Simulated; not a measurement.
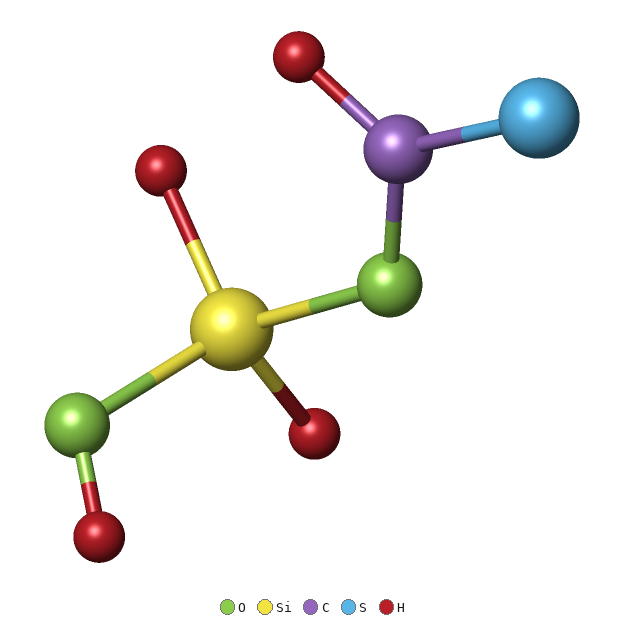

(Drawn from a calculation with the program.)

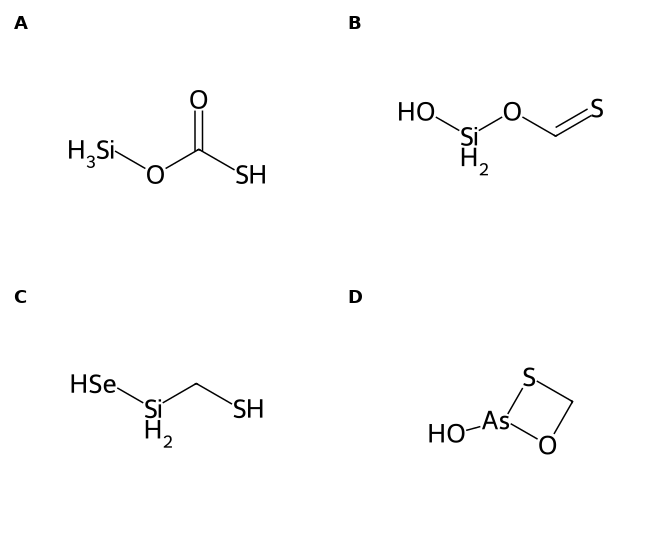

The first picture shows one of the molecules drawn in the second. Which?

B, `O[SiH2]OC=S`.

Run times: 4 timed runs behind this took 12 to 40 s of wall time each, on 4 threads of Arm Neoverse V1 or Arm Neoverse V2 (where recorded). Some shared hosts; development build.
